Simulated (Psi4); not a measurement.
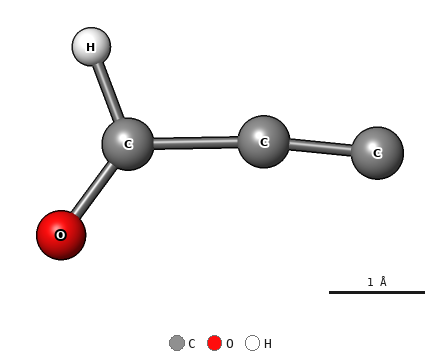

Figure 1. The structure (ball-and-stick view, seen on its broad side).

## C₃HO: single-point calculation

- system: C₃HO, multiplicity 4
- method: HF/3-21G, UHF (Psi4 1.11)

The geometry is that of the parent species in another charge or spin state. The geometry comes from this level: GFN2-xTB.

### Input file (c3ho.dat)
```
memory 1.6 GB

molecule {
  0 4
  C      0.611360    -1.277770     1.466310
  C      0.305480    -0.490630     0.608040
  C     -0.201080     0.357310    -0.429660
  O     -1.240360     0.243230    -1.001700
  H      0.524600     1.167860    -0.642990
  symmetry c1
  no_reorient
  no_com
}

set globals {
  reference     uhf
  puream        true
  e_convergence 1e-09
  d_convergence 1e-08
  scf_type      pk
  maxiter       200
}

E, wfn = energy("scf/3-21G", return_wfn=True)
oeprop(wfn, "WIBERG_LOWDIN_INDICES", "LOWDIN_CHARGES", "MULLIKEN_CHARGES", title="SCF")
```

Launched with:
```bash
psi4 -i c3ho.dat -o c3ho.out -n 1
```

### The program's output
```
Psi4 1.11 release

   => Loading Basis Set <=

    Name: 3-21G
    Role: ORBITAL
    Keyword: BASIS

         ---------------------------------------------------------
                                   SCF
                              UHF Reference
                        1 Threads,   1525 MiB Core
         ---------------------------------------------------------

  ==> Geometry <==

    Molecular point group: c1
    Full point group: C1

    Geometry (in Angstrom), charge = 0, multiplicity = 4:

       Center              X                  Y                   Z               Mass
    ------------   -----------------  -----------------  -----------------  -----------------
         C            0.611360000000    -1.277770000000     1.466310000000    12.000000000000
         C            0.305480000000    -0.490630000000     0.608040000000    12.000000000000
         C           -0.201080000000     0.357310000000    -0.429660000000    12.000000000000
         O           -1.240360000000     0.243230000000    -1.001700000000    15.994914619570
         H            0.524600000000     1.167860000000    -0.642990000000     1.007825032230

  Running in c1 symmetry.

  Rotational constants: A =      1.35174  B =      0.17980  C =      0.15869 [cm^-1]
  Rotational constants: A =  40524.28470  B =   5390.30417  C =   4757.49066 [MHz]
  Nuclear repulsion =   83.323084733669958

  Charge       = 0
  Multiplicity = 4
  Electrons    = 27
  Nalpha       = 15
  Nbeta        = 12

  ==> Algorithm <==

  SCF Algorithm Type is PK.
  DIIS enabled.
  MOM disabled.
  Fractional occupation disabled.
  Guess Type is SAD.
  Energy threshold   = 1.00e-09
  Density threshold  = 1.00e-08
  Integral threshold = 1.00e-12

  ==> Primary Basis <==

  Basis Set: 3-21G
    Blend: 3-21G
    Number of shells: 22
    Number of basis functions: 38
    Number of Cartesian functions: 38
    Spherical Harmonics?: true
    Max angular momentum: 1

  ==> Integral Setup <==

  Using in-core PK algorithm.
   Calculation information:
      Number of atoms:                   5
      Number of AO shells:              22
      Number of primitives:             39
      Number of atomic orbitals:        38
      Number of basis functions:        38

      Integral cutoff                 1.00e-12
      Number of threads:                 1

  Performing in-core PK
  Using 549822 doubles for integral storage.
  We computed 29620 shell quartets total.
  Whereas there are 32131 unique shell quartets.

  ==> DiskJK: Disk-Based J/K Matrices <==

    J tasked:                  Yes
    K tasked:                  Yes
    wK tasked:                  No
    Memory [MiB]:             1144
    Schwarz Cutoff:          1E-12

  Minimum eigenvalue in the overlap matrix is 2.7651453231E-03.
  Reciprocal condition number of the overlap matrix is 7.4913888687E-04.
    Using symmetric orthogonalization.

  ==> Pre-Iterations <==

  SCF Guess: Superposition of Atomic Densities via on-the-fly atomic UHF (no occupation information).

   -------------------------
    Irrep   Nso     Nmo
   -------------------------
     A         38      38
   -------------------------
    Total      38      38
   -------------------------

  ==> Iterations <==

                        Total Energy        Delta E     RMS |[F,P]|

   @UHF iter SAD:  -186.77838271453680   -1.86778e+02   0.00000e+00
   @UHF iter   1:  -187.58343513089633   -8.05052e-01   8.27297e-03 ADIIS/DIIS
   @UHF iter   2:  -187.65846981655119   -7.50347e-02   6.43925e-03 ADIIS/DIIS
   @UHF iter   3:  -187.68965227782434   -3.11825e-02   2.33298e-03 ADIIS/DIIS
   @UHF iter   4:  -187.71208005680978   -2.24278e-02   1.53329e-03 ADIIS/DIIS
   @UHF iter   5:  -187.72361386570779   -1.15338e-02   9.79399e-04 ADIIS/DIIS
   @UHF iter   6:  -187.72709836953109   -3.48450e-03   7.08993e-04 ADIIS/DIIS
   @UHF iter   7:  -187.73039101041945   -3.29264e-03   4.59337e-04 ADIIS/DIIS
   @UHF iter   8:  -187.73188083202953   -1.48982e-03   2.77170e-04 ADIIS/DIIS
   @UHF iter   9:  -187.73241732275221   -5.36491e-04   1.21406e-04 ADIIS/DIIS
   @UHF iter  10:  -187.73250903212269   -9.17094e-05   5.19725e-05 DIIS
   @UHF iter  11:  -187.73252373202766   -1.46999e-05   2.02253e-05 DIIS
   @UHF iter  12:  -187.73252611557757   -2.38355e-06   7.41469e-06 DIIS
   @UHF iter  13:  -187.73252639259977   -2.77022e-07   3.40401e-06 DIIS
   @UHF iter  14:  -187.73252645321116   -6.06114e-08   1.76234e-06 DIIS
   @UHF iter  15:  -187.73252646939105   -1.61799e-08   8.43513e-07 DIIS
   @UHF iter  16:  -187.73252647246150   -3.07045e-09   4.16577e-07 DIIS
   @UHF iter  17:  -187.73252647321456   -7.53062e-10   2.19548e-07 DIIS
   @UHF iter  18:  -187.73252647347104   -2.56478e-10   1.01885e-07 DIIS
   @UHF iter  19:  -187.73252647352720   -5.61613e-11   4.17909e-08 DIIS
   @UHF iter  20:  -187.73252647353496   -7.75913e-12   1.27771e-08 DIIS
   @UHF iter  21:  -187.73252647353576   -7.95808e-13   4.97192e-09 DIIS
  Energy and wave function converged.

  ==> Post-Iterations <==

   @Spin Contamination Metric:   4.081715329E-01
   @S^2 Expected:                3.750000000E+00
   @S^2 Observed:                4.158171533E+00
   @S   Expected:                1.500000000E+00
   @S   Observed:                1.500000000E+00

    Orbital Energies [Eh]
    ---------------------

    Alpha Occupied:

       1A    -20.587203     2A    -11.268124     3A    -11.247391
       4A    -11.196322     5A     -1.558988     6A     -1.084364
       7A     -0.956069     8A     -0.806234     9A     -0.738528
      10A     -0.723965    11A     -0.629031    12A     -0.553999
      13A     -0.496375    14A     -0.459283    15A     -0.317551

    Alpha Virtual:

      16A      0.190048    17A      0.270966    18A      0.290456
      19A      0.494129    20A      0.529702    21A      0.602767
      22A      0.886797    23A      0.890410    24A      0.929816
      25A      0.951811    26A      1.074619    27A      1.145198
      28A      1.149906    29A      1.181975    30A      1.257567
      31A      1.352910    32A      1.470359    33A      1.764549
      34A      1.774662    35A      1.830835    36A      1.878704
      37A      2.055406    38A      3.394365

    Beta Occupied:

       1A    -20.541285     2A    -11.251713     3A    -11.214070
       4A    -11.188205     5A     -1.413999     6A     -1.050305
       7A     -0.852257     8A     -0.688701     9A     -0.663463
      10A     -0.585372    11A     -0.428237    12A     -0.425674

    Beta Virtual:

      13A      0.045714    14A      0.078128    15A      0.157366
      16A      0.253096    17A      0.327272    18A      0.359007
      19A      0.525680    20A      0.568217    21A      0.692538
      22A      0.933382    23A      0.944984    24A      0.968911
      25A      1.052736    26A      1.110632    27A      1.148292
      28A      1.163171    29A      1.252784    30A      1.324646
      31A      1.363771    32A      1.505824    33A      1.806336
      34A      1.843507    35A      1.871345    36A      2.024178
      37A      2.088138    38A      3.456974

    Final Occupation by Irrep:
              A
    DOCC [    12 ]
    SOCC [     3 ]
    NA   [    15 ]
    NB   [    12 ]

  @UHF Final Energy:  -187.73252647353576

   => Energetics <=

    Nuclear Repulsion Energy =             83.3230847336699583
    One-Electron Energy =                -419.1845142985658299
    Two-Electron Energy =                 148.1289030913600868
    Total Energy =                       -187.7325264735357564

  UHF NO Occupations:
  HONO-2 :   13  A 1.0000000
  HONO-1 :   14  A 1.0000000
  HONO-0 :   15  A 1.0000000
  LUNO+0 :   16  A 0.1148219
  LUNO+1 :   17  A 0.0930090
  LUNO+2 :   18  A 0.0035451
  LUNO+3 :   19  A 0.0012358

Computation Completed

Properties will be evaluated at   0.000000,   0.000000,   0.000000 [a0]

Properties computed using the SCF density matrix

 Multipole Moments:

 ------------------------------------------------------------------------------------
     Multipole            Electronic (a.u.)      Nuclear  (a.u.)        Total (a.u.)
 ------------------------------------------------------------------------------------

 L = 1.  Multiply by 2.5417464519 to convert [e a0] to [Debye]
 Dipole X            :          9.9766887           -9.6446330            0.3320557
 Dipole Y            :         10.4233512          -10.1154016            0.3079497
 Dipole Z            :         -2.3341962            2.2894977           -0.0446985
 Magnitude           :                                                    0.4550736

 ------------------------------------------------------------------------------------

	total time  =          1 seconds =       0.02 minutes

Properties will be evaluated at   0.000000,   0.000000,   0.000000 [a0]

Properties computed using the SCF density matrix

  Mulliken Charges: (a.u.)
   Center  Symbol    Alpha    Beta     Spin     Total
       1     C     4.22565  1.80549  2.42015 -0.03114
       2     C     2.36534  3.72836 -1.36302 -0.09371
       3     C     3.33323  2.54853  0.78470  0.11824
       4     O     4.69903  3.59027  1.10876 -0.28931
       5     H     0.37675  0.32734  0.04941  0.29591

   Total alpha = 15.00000, Total beta = 12.00000, Total charge = -0.00000

  Lowdin Charges: (a.u.)
   Center  Symbol    Alpha    Beta     Spin     Total
       1     C     4.00420  1.96167  2.04252  0.03413
       2     C     2.66258  3.48952 -0.82694 -0.15210
       3     C     3.34994  2.72592  0.62402 -0.07586
       4     O     4.52919  3.41680  1.11239  0.05401
       5     H     0.45409  0.40609  0.04800  0.13982

  Total alpha = 15.00000, Total beta = 12.00000, Total charge =  0.00000

  Wiberg Bond Indices using Orthogonal Lowdin Orbitals:

  Total Bond Index:
  Irrep: 1 Size: 5 x 5

                 1                   2                   3                   4                   5

    1     0.00000000000000     2.44485495945009     0.13840143698132     0.03243261408039     0.01520506018633
    2     2.44485495945009     0.00000000000000     1.24928954824970     0.09445552119934     0.03555292737867
    3     0.13840143698132     1.24928954824970     0.00000000000000     1.54644861659497     0.88711528772833
    4     0.03243261408039     0.09445552119934     1.54644861659497     0.00000000000000     0.05679227335438
    5     0.01520506018633     0.03555292737867     0.88711528772833     0.05679227335438     0.00000000000000

  Alpha Contribution:
  Irrep: 1 Size: 5 x 5

                 1                   2                   3                   4                   5

    1     0.00000000000000     1.25404272038043     0.08605018771057     0.01105055625002     0.00618886381784
    2     1.25404272038043     0.00000000000000     0.67252902201477     0.04960993662040     0.01594229562064
    3     0.08605018771057     0.67252902201477     0.00000000000000     0.61524766163597     0.45749722434026
    4     0.01105055625002     0.04960993662040     0.61524766163597     0.00000000000000     0.02494374141134
    5     0.00618886381784     0.01594229562064     0.45749722434026     0.02494374141134     0.00000000000000

  Beta Contribution:
  Irrep: 1 Size: 5 x 5

                 1                   2                   3                   4                   5

    1     0.00000000000000     1.19081223906966     0.05235124927076     0.02138205783038     0.00901619636848
    2     1.19081223906966     0.00000000000000     0.57676052623494     0.04484558457894     0.01961063175804
    3     0.05235124927076     0.57676052623494     0.00000000000000     0.93120095495900     0.42961806338807
    4     0.02138205783038     0.04484558457894     0.93120095495900     0.00000000000000     0.03184853194304
    5     0.00901619636848     0.01961063175804     0.42961806338807     0.03184853194304     0.00000000000000

  Atomic Valences:

 #  #
 Irrep: 1
      1:    2.630894070698135
      2:    3.824152956277801
      3:    3.821254889554330
      4:    1.730129025229084
      5:    0.994665548647719

    Psi4 run time: 0:00:01.17
```

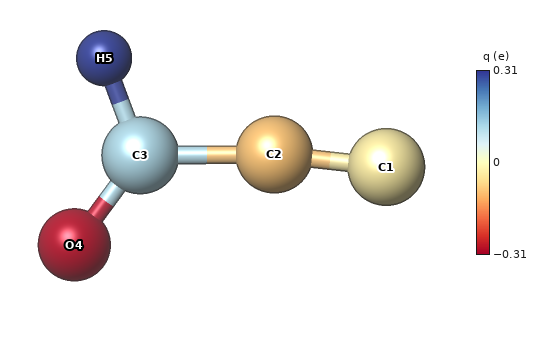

Figure 2. Mulliken charges, as the colour of each atom (ball-and-stick view, seen on its broad side; atoms are numbered from 1 in the order of the input). By element: C −0.09 to +0.12, O −0.29 and H +0.30 e.

### Results in brief

| quantity | value |
| --- | --- |
| outcome | converged |
| total energy | −187.732526 hartree |
| basis functions | 38 |
| ⟨S²⟩ | 4.158 |
| dipole moment | 1.16 D |
| hardware | 1 thread of Intel Xeon (Sapphire Rapids), 192 GiB of memory available, shared host |
| wall time | 2.8 s |
| peak memory | 0.18 GiB |

The record of the run, not the program, notes: spin contaminated. ⟨S²⟩ is 4.16 against 3.75 for a pure state: the solution is spin-contaminated.
